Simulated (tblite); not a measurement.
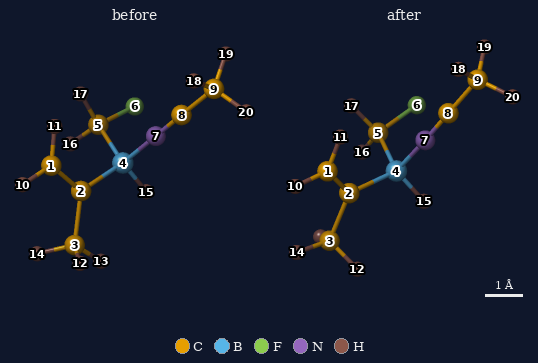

The structure of C$_{6}$H$_{11}$BFN before (left) and after (right) a relaxation, at one scale.

A ball-and-stick model, seen from a free direction.

Method: tblite 0.8.0, GFN2-xTB geometry optimisation, gas phase. 

### Describe what moved and what it gained.

The largest move after the best rigid fit is that of H13, 1.62 Å. By element the largest moves are H 1.62 Å, F 0.50 Å, C 0.49 Å, B 0.31 Å, N 0.19 Å. Among the contacts that change: C8–C9 1.465 → 1.428 Å, B4–C5 1.612 → 1.648 Å, C1–C2 1.357 → 1.325 Å, C3–H12 1.111 → 1.089 Å. Bond angles that change, for instance: B4–N7–C8 179.6° → 173.2°, C5–B4–N7 109.8° → 104.4°, C3–C2–B4 120.8° → 115.9°. Groups turn about C2–C3 by about 60°, C2–B4 by about 30°. After 137 geometry steps the energy has fallen by 30.5 kJ/mol. The run took 1.5 s on 1 thread of Arm Neoverse N1, on a shared host.
